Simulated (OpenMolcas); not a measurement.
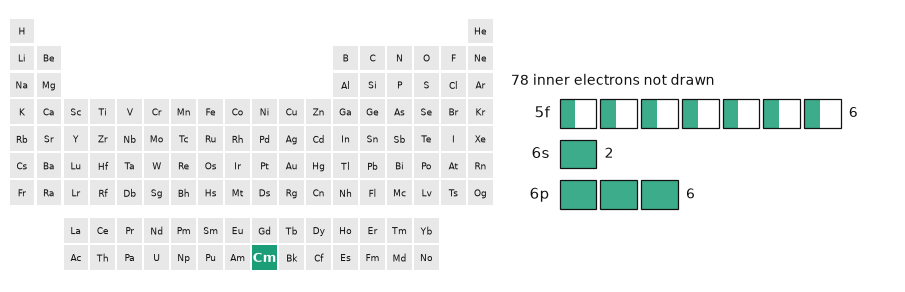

**Figure 1.** Left, the place of curium in the periodic table; right, the outer shells of the leading configuration of the lowest level: a box for each of the 2l + 1 orbitals, shaded by the share of the shell that is filled, with the electron count at the right.

**Run report: Cm⁴⁺ complex, multiconfigurational calculation (part 1 of 2)**

Cm⁴⁺ with 6 ligands (Cl; octahedron, 2.552 Å), embedded in Cs2ZrCl6 by model potentials and point charges, whose field is part of the energies. Computed at this level: state-averaged CASSCF, active space 6 electrons in the shell 5f, basis ANO-RCC-VDZP on the metal and ANO-RCC-VDZP on the ligands, DKH2 scalar Hamiltonian, spin-orbit coupling by RASSI with atomic mean-field integrals (OpenMolcas).

### Input
```
&GATEWAY
Basis set
Cm.ANO-RCC-VDZP.
Cm1 0.0 0.0 0.0 Angstrom
End of basis
Basis set
Cl.ANO-RCC-VDZP.
L1 2.552000 0.000000 0.000000 Angstrom
L2 0.000000 2.552000 0.000000 Angstrom
L3 0.000000 0.000000 2.552000 Angstrom
End of basis
Basis set
Cs.EMB-AIMP.Seijo.0s.0s.ECP.Cs2ZrCl6.
PseudoCharge
* 4 symmetry-unique lattice sites within 7.6 angstrom
End of basis
Basis set
Cl.EMB-AIMP.Seijo.0s.0s.ECP.Cs2ZrCl6.
PseudoCharge
* 12 symmetry-unique lattice sites within 7.6 angstrom
End of basis
Basis set
Zr.EMB-AIMP.Seijo.0s.0s.ECP.Cs2ZrCl6.
PseudoCharge
* 6 symmetry-unique lattice sites within 7.6 angstrom
End of basis
Symmetry
XYZ
AngMom=0.0 0.0 0.0
AMFI
RICD
XField
1385 Angstrom 0
* Evjen-weighted lattice charges
&SEWARD
&RASSCF
FileOrb=start.orb
Symmetry=1
Spin=7
nActEl=6 0 0
Inactive=48 49
Ras2=0 7
CIRoot=7 7 1
SDav=7
CIMx=300
Iter=150 100
PrWF=0.3
OrbListing=Nothing
MaxOrb=0
LevShft=1.0
>>> COPY $Project.JobIph JOB001
&RASSCF
FileOrb=start.orb
Symmetry=1
Spin=5
nActEl=6 0 0
Inactive=48 49
Ras2=0 7
CIRoot=140 140 1
SDav=140
CIMx=300
Iter=150 100
PrWF=0.3
OrbListing=Nothing
MaxOrb=0
CIOnly
LevShft=1.0
>>> COPY $Project.JobIph JOB002
&RASSCF
FileOrb=start.orb
Symmetry=1
Spin=3
nActEl=6 0 0
Inactive=48 49
Ras2=0 7
CIRoot=162 162 1
SDav=588
CIMx=300
Iter=150 100
PrWF=0.3
OrbListing=Nothing
MaxOrb=0
CIOnly
LevShft=1.0
>>> COPY $Project.JobIph JOB003
&RASSCF
FileOrb=start.orb
Symmetry=1
Spin=1
nActEl=6 0 0
Inactive=48 49
Ras2=0 7
CIRoot=162 162 1
SDav=490
CIMx=300
Iter=150 100
PrWF=0.3
OrbListing=Nothing
MaxOrb=0
CIOnly
LevShft=1.0
>>> COPY $Project.JobIph JOB004
&RASSI
NrOfJobIphs=3 7 88 73
1 2 3 4 5 6 7
1 2 3 4 5 6 7 8 9 10 11 12 13 14 15 16 17 18 19 20 21 22 23 24 25 26 27
28 29 30 31 32 33 34 35 36 37 38 39 40 41 42 43 44 45 46 47 48 49 50 51
52 53 54 55 56 57 58 59 60 61 62 63 64 65 66 67 68 69 70 71 72 73 74 75
76 77 78 79 80 81 82 83 84 85 86 87 88
1 2 3 4 5 6 7 8 9 10 11 12 13 14 15 16 17 18 19 20 21 22 23 24 25 26 27
28 29 30 31 32 33 34 35 36 37 38 39 40 41 42 43 44 45 46 47 48 49 50 51
52 53 54 55 56 57 58 59 60 61 62 63 64 65 66 67 68 69 70 71 72 73
IphNames
JOB001
JOB002
JOB003
EJob
SpinOrbit
DIPRint=1.0
SOCoupling=1000.0
Subsets=2
Property=9
'ANGMOM' 1 'ANGMOM' 2 'ANGMOM' 3 'MLTPL  1' 1 'MLTPL  1' 2 'MLTPL  1' 3
'AMFI' 1 'AMFI' 2 'AMFI' 3
SOProperty=3
'ANGMOM' 1 'ANGMOM' 2 'ANGMOM' 3
```

The file start.orb holds starting orbitals from an earlier step. A driver script formed the levels outside the program, from RASSI's spin-orbit matrix and the active-space energies, averaged over the components of each term or state.

Run as:
```bash
OMP_NUM_THREADS=1 MOLCAS_MEM=2457 MOLCAS_PROJECT=a pymolcas a.inp > a.log  # once for each step of the input, in one work folder
```

### Log (extracts)
```
--- SEWARD ---
Basis set label: CM.ANO-RCC...8S7P5D3F1G.

      Electronic valence basis set:
      ------------------
      Associated Effective Charge  96.000000 au
      Associated Actual Charge     96.000000 au
      Nuclear Model: Point charge

      Shell  nPrim  nBasis  Cartesian Spherical Contaminant
         s      26       8        X
         p      23       7        X
         d      17       5                 X
         f      13       3                 X
         g       5       1                 X
                  Relativistic Douglas-Kroll-Hess integrals:
                    - DKH order of Hamiltonian: 2
                    - DKH order of Properties : 0
                  Atomic mean-field integrals
--- RASSCF ---
Wave function specifications:
      -----------------------------

      Number of closed shell electrons         194
      Number of electrons in active shells       6
      Max number of holes in RAS1 space          0
      Max nr of electrons in RAS3 space          0
      Number of inactive orbitals               97
      Number of active orbitals                  7
      Number of secondary orbitals              88
      Spin quantum number                      3.0
      State symmetry                             1
Orbital specifications:
      -----------------------

      Symmetry species                           1   2
                                                ag  au
      Frozen orbitals                            0   0
      Inactive orbitals                         48  49
      Active orbitals                            0   7
      RAS1 orbitals                              0   0
      RAS2 orbitals                              0   7
      RAS3 orbitals                              0   0
      Secondary orbitals                        48  40
      Deleted orbitals                           0   0
      Number of basis functions                 96  96
      Number of CSFs                             7
      Number of root(s) required                 7
      Iter CI   SX   CI       RASSCF       Energy    max ROT     max BLB   max BLB  Level Ln srch  Step   QN
          iter iter root      energy       change     param      element    value   shift minimum  type update
 Nr of preliminary CI iterations:   1
      Total energies have been shifted. Add               -33000.00 au
        1   1    9    0  -956.07875470    0.00E+00   7.40E-02   48  60 1  3.41E-01*  1.46   0.00    SX    NO
        2   1    9    0  -956.73684290   -6.58E-01* -6.91E-02   48  60 1  2.55E-01*  1.09   0.00    SX    NO
        3   1    9    0  -956.97626689   -2.39E-01* -4.57E-02   48  60 1  1.56E-01*  0.95   0.00    SX    NO
        4   1    9    0  -957.05313268   -7.69E-02*  2.54E-02   48  60 1  8.34E-02*  0.86   0.00    SX    NO
        5   1    9    0  -957.07705191   -2.39E-02*  2.42E-02   48  60 1  4.41E-02*  0.83   2.11    LS   YES
        6   1    9    0  -957.08630832   -9.26E-03* -5.58E-03   27  67 2  1.16E-02*  0.79   1.17    QN   YES
        7   1    8    0  -957.08834074   -2.03E-03*  2.41E-03   26  69 1  4.81E-03*  0.80   1.44    LS   YES
        8   1    8    0  -957.08855151   -2.11E-04* -1.60E-03   42  60 1  4.00E-03*  0.80   1.02    QN   YES
        9   1    8    0  -957.08874782   -1.96E-04* -1.70E-03   19  67 1  1.76E-03*  0.80   1.50    QN   YES
       10   1    7    0  -957.08880547   -5.77E-05* -5.66E-04   13  60 2 -6.40E-04*  0.80   1.10    QN   YES
       11   1    7    0  -957.08881123   -5.76E-06*  2.93E-04   21  68 2  2.34E-04*  0.80   1.36    QN   YES
       12   1    6    0  -957.08881277   -1.54E-06*  1.04E-04   48  60 1 -1.57E-04*  0.80   1.25    QN   YES
       13   1    6    0  -957.08881299   -2.19E-07* -4.52E-05   48  60 1 -8.13E-05   0.80   1.33    QN   YES
       14   1    5    0  -957.08881303   -3.87E-08*  1.87E-05   48  60 1 -2.54E-05   0.80   1.25    QN   YES
       15   1    5    0  -957.08881303   -5.93E-09   9.97E-06   48  60 1 -6.88E-06   0.80   1.40    QN   YES
      Convergence after 15 iterations
       16   1    5    0  -957.08881303   -1.42E-09   9.97E-06   48  94 1 -3.68E-06   0.80   1.40    QN   YES
      Natural orbitals and occupation numbers for root  1
      sym 2:   1.000000   1.000000  -0.000000   1.000000   1.000000   1.000000   1.000000
      Natural orbitals and occupation numbers for root  2
      sym 2:  -0.000000   1.000000   1.000000   1.000000   1.000000   1.000000   1.000000
      Natural orbitals and occupation numbers for root  3
      sym 2:   1.000000   1.000000   1.000000   0.000000   1.000000   1.000000   1.000000
::    RASSCF root number  1 Total energy: -33957.09541040
::    RASSCF root number  2 Total energy: -33957.09541040
::    RASSCF root number  3 Total energy: -33957.09541040
::    RASSCF root number  4 Total energy: -33957.08464777
::    RASSCF root number  5 Total energy: -33957.08464777
::    RASSCF root number  6 Total energy: -33957.08464777
::    RASSCF root number  7 Total energy: -33957.08151671
--- RASSCF ---
Wave function specifications:
      -----------------------------

      Number of closed shell electrons         194
      Number of electrons in active shells       6
      Max number of holes in RAS1 space          0
      Max nr of electrons in RAS3 space          0
      Number of inactive orbitals               97
      Number of active orbitals                  7
      Number of secondary orbitals              88
      Spin quantum number                      2.0
      State symmetry                             1
Orbital specifications:
      -----------------------

      Symmetry species                           1   2
                                                ag  au
      Frozen orbitals                            0   0
      Inactive orbitals                         48  49
      Active orbitals                            0   7
      RAS1 orbitals                              0   0
      RAS2 orbitals                              0   7
      RAS3 orbitals                              0   0
      Secondary orbitals                        48  40
      Deleted orbitals                           0   0
      Number of basis functions                 96  96
      Number of CSFs                           140
      Number of root(s) required               140
      Iter CI   SX   CI       RASSCF       Energy    max ROT     max BLB   max BLB  Level Ln srch  Step   QN
          iter iter root      energy       change     param      element    value   shift minimum  type update
 Nr of preliminary CI iterations:   1
        1   1    0    0-33956.92007678    0.00E+00   0.00E+00   51  58 2 -1.32E-02*  0.00   0.00    SX    NO
      Natural orbitals and occupation numbers for root  1
      sym 2:   1.051355   0.864923   0.672221   0.673590   1.050989   0.755125   0.931798
      Natural orbitals and occupation numbers for root  2
      sym 2:   0.673660   0.866137   0.754934   0.671270   0.932541   1.051097   1.050361
      Natural orbitals and occupation numbers for root  3
      sym 2:   1.050176   0.866881   0.673650   0.670792   0.754766   1.050754   0.932982
::    RASSCF root number  1 Total energy: -33957.00572401
::    RASSCF root number  2 Total energy: -33957.00572401
::    RASSCF root number  3 Total energy: -33957.00572401
::    RASSCF root number  4 Total energy: -33957.00213143
::    RASSCF root number  5 Total energy: -33957.00213143
::    RASSCF root number  6 Total energy: -33956.99902833
::    RASSCF root number  7 Total energy: -33956.99902833
::    RASSCF root number  8 Total energy: -33956.99902833
::    RASSCF root number  9 Total energy: -33956.99756528
::    RASSCF root number 10 Total energy: -33956.99756528
::    RASSCF root number 11 Total energy: -33956.99678255
::    RASSCF root number 12 Total energy: -33956.99678255
::    RASSCF root number 13 Total energy: -33956.99678255
::    RASSCF root number 14 Total energy: -33956.99338725
::    RASSCF root number 15 Total energy: -33956.99338725
::    RASSCF root number 16 Total energy: -33956.99338725
::    RASSCF root number 17 Total energy: -33956.98991496
::    RASSCF root number 18 Total energy: -33956.98981605
::    RASSCF root number 19 Total energy: -33956.98981605
::    RASSCF root number 20 Total energy: -33956.98981605
::    RASSCF root number 21 Total energy: -33956.98944807
::    RASSCF root number 22 Total energy: -33956.98944807
::    RASSCF root number 23 Total energy: -33956.98443961
::    RASSCF root number 24 Total energy: -33956.98443961
::    RASSCF root number 25 Total energy: -33956.98432346
::    RASSCF root number 26 Total energy: -33956.98432346
::    RASSCF root number 27 Total energy: -33956.98432346
::    RASSCF root number 28 Total energy: -33956.98397656
::    RASSCF root number 29 Total energy: -33956.98142911
::    RASSCF root number 30 Total energy: -33956.98142911
--- RASSCF ---
Wave function specifications:
      -----------------------------

      Number of closed shell electrons         194
      Number of electrons in active shells       6
      Max number of holes in RAS1 space          0
      Max nr of electrons in RAS3 space          0
      Number of inactive orbitals               97
      Number of active orbitals                  7
      Number of secondary orbitals              88
      Spin quantum number                      1.0
      State symmetry                             1
Orbital specifications:
      -----------------------

      Symmetry species                           1   2
                                                ag  au
      Frozen orbitals                            0   0
      Inactive orbitals                         48  49
      Active orbitals                            0   7
      RAS1 orbitals                              0   0
      RAS2 orbitals                              0   7
      RAS3 orbitals                              0   0
      Secondary orbitals                        48  40
      Deleted orbitals                           0   0
      Number of basis functions                 96  96
      Number of CSFs                           588
      Number of root(s) required               162
      Iter CI   SX   CI       RASSCF       Energy    max ROT     max BLB   max BLB  Level Ln srch  Step   QN
          iter iter root      energy       change     param      element    value   shift minimum  type update
 Nr of preliminary CI iterations:   1
        1   1    0    0-33956.91267133    0.00E+00   0.00E+00   51  58 2 -1.85E-02*  0.00   0.00    SX    NO
      Natural orbitals and occupation numbers for root  1
      sym 2:   1.447590   0.372334   0.282363   0.483374   1.282579   0.596411   1.535348
      Natural orbitals and occupation numbers for root  2
      sym 2:   0.482871   0.371502   0.282600   0.597524   1.535643   1.448653   1.281208
      Natural orbitals and occupation numbers for root  3
      sym 2:   0.503391   0.464705   0.494881   0.270834   1.448303   1.451754   1.366132
::    RASSCF root number  1 Total energy: -33956.93492276
::    RASSCF root number  2 Total energy: -33956.93492276
::    RASSCF root number  3 Total energy: -33956.93492276
::    RASSCF root number  4 Total energy: -33956.93368031
::    RASSCF root number  5 Total energy: -33956.93368031
::    RASSCF root number  6 Total energy: -33956.93312494
::    RASSCF root number  7 Total energy: -33956.93312494
::    RASSCF root number  8 Total energy: -33956.93312494
::    RASSCF root number  9 Total energy: -33956.93250850
::    RASSCF root number 10 Total energy: -33956.93250850
::    RASSCF root number 11 Total energy: -33956.93250850
::    RASSCF root number 12 Total energy: -33956.93240281
::    RASSCF root number 13 Total energy: -33956.93208103
::    RASSCF root number 14 Total energy: -33956.93208103
::    RASSCF root number 15 Total energy: -33956.93208103
::    RASSCF root number 16 Total energy: -33956.93156387
::    RASSCF root number 17 Total energy: -33956.93156387
::    RASSCF root number 18 Total energy: -33956.93156387
::    RASSCF root number 19 Total energy: -33956.93155468
::    RASSCF root number 20 Total energy: -33956.93155468
::    RASSCF root number 21 Total energy: -33956.93155468
::    RASSCF root number 22 Total energy: -33956.92954279
::    RASSCF root number 23 Total energy: -33956.92954279
::    RASSCF root number 24 Total energy: -33956.92944506
::    RASSCF root number 25 Total energy: -33956.92944506
::    RASSCF root number 26 Total energy: -33956.92944506
::    RASSCF root number 27 Total energy: -33956.92920963
::    RASSCF root number 28 Total energy: -33956.92756616
::    RASSCF root number 29 Total energy: -33956.92756616
::    RASSCF root number 30 Total energy: -33956.92756616
--- RASSCF ---
Wave function specifications:
      -----------------------------

      Number of closed shell electrons         194
      Number of electrons in active shells       6
      Max number of holes in RAS1 space          0
      Max nr of electrons in RAS3 space          0
      Number of inactive orbitals               97
      Number of active orbitals                  7
      Number of secondary orbitals              88
      Spin quantum number                      0.0
      State symmetry                             1
Orbital specifications:
      -----------------------

      Symmetry species                           1   2
                                                ag  au
      Frozen orbitals                            0   0
      Inactive orbitals                         48  49
      Active orbitals                            0   7
      RAS1 orbitals                              0   0
      RAS2 orbitals                              0   7
      RAS3 orbitals                              0   0
      Secondary orbitals                        48  40
      Deleted orbitals                           0   0
      Number of basis functions                 96  96
      Number of CSFs                           490
      Number of root(s) required               162
      Iter CI   SX   CI       RASSCF       Energy    max ROT     max BLB   max BLB  Level Ln srch  Step   QN
          iter iter root      energy       change     param      element    value   shift minimum  type update
 Nr of preliminary CI iterations:   1
        1   1    0    0-33956.87212038    0.00E+00   0.00E+00   51  58 2 -2.11E-02*  0.00   0.00    SX    NO
      Natural orbitals and occupation numbers for root  1
      sym 2:   0.296578   0.338943   0.296578   0.296578   1.590441   1.590441   1.590441
      Natural orbitals and occupation numbers for root  2
      sym 2:   0.560753   0.511935   0.062506   0.661490   1.469771   1.411466   1.322079
      Natural orbitals and occupation numbers for root  3
      sym 2:   0.560216   0.508936   0.063361   0.664149   1.318746   1.412967   1.471625
::    RASSCF root number  1 Total energy: -33956.90600085
::    RASSCF root number  2 Total energy: -33956.90473402
::    RASSCF root number  3 Total energy: -33956.90473402
::    RASSCF root number  4 Total energy: -33956.90473402
::    RASSCF root number  5 Total energy: -33956.90366250
::    RASSCF root number  6 Total energy: -33956.90366250
::    RASSCF root number  7 Total energy: -33956.90068509
::    RASSCF root number  8 Total energy: -33956.90068509
::    RASSCF root number  9 Total energy: -33956.90068509
::    RASSCF root number 10 Total energy: -33956.90040984
::    RASSCF root number 11 Total energy: -33956.89950406
::    RASSCF root number 12 Total energy: -33956.89945570
::    RASSCF root number 13 Total energy: -33956.89945570
::    RASSCF root number 14 Total energy: -33956.89945570
::    RASSCF root number 15 Total energy: -33956.89695457
::    RASSCF root number 16 Total energy: -33956.89695457
::    RASSCF root number 17 Total energy: -33956.89695457
::    RASSCF root number 18 Total energy: -33956.89616124
::    RASSCF root number 19 Total energy: -33956.89616124
::    RASSCF root number 20 Total energy: -33956.89616124
::    RASSCF root number 21 Total energy: -33956.89603292
::    RASSCF root number 22 Total energy: -33956.89603292
::    RASSCF root number 23 Total energy: -33956.89603292
::    RASSCF root number 24 Total energy: -33956.89582032
::    RASSCF root number 25 Total energy: -33956.89477817
::    RASSCF root number 26 Total energy: -33956.89466605
::    RASSCF root number 27 Total energy: -33956.89466605
::    RASSCF root number 28 Total energy: -33956.89466036
::    RASSCF root number 29 Total energy: -33956.89466036
::    RASSCF root number 30 Total energy: -33956.89466036
```

(Continued in part 2.) Outcome of the run: converged.

The OpenMolcas run behind this (15 atoms in its input) needed 3.3 min (wall time) on one thread of Arm Neoverse V1. The host was shared with other jobs, which can slow a run.
